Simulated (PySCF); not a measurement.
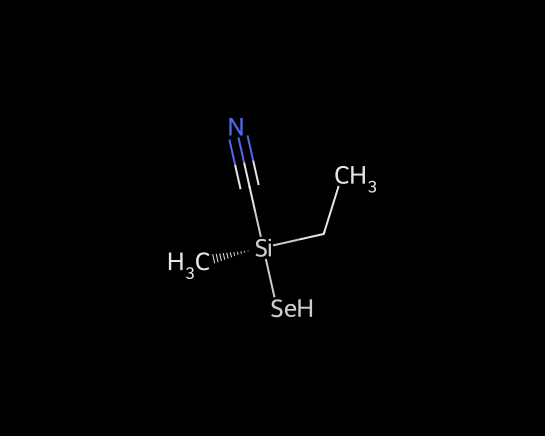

Computed geometry: GFN2-xTB optimisation. No frequency run is at hand to confirm it as a minimum. Properties computed with CAM-B3LYP/def2-SVPD, gas phase (PySCF 2.14.0). Excitations: vertical, linear response.

Question: What is the HOMO energy (Kohn–Sham orbital)?

Answer: −8.53 eV.

Question: Give the brightest of the 8 lowest singlets at this level.

Answer: 7.33 eV.

Question: Give the LUMO energy (Kohn–Sham orbital) at this level.

Answer: 0.25 eV.

Question: What is the dipole moment?

Answer: 3.95 D.

The geometry is semi-empirical. Around Se, Si such bond lengths and angles can be off by a tenth of an ångström or more and by several degrees, and values that hang on the shape move with them.

Run time: the TDDFT CAM-B3LYP/def2-SVPD run behind this (16 atoms in its input) took 82 s on one thread of Arm Neoverse V2, with a peak memory of 1.1 GiB. The host was shared with other jobs.
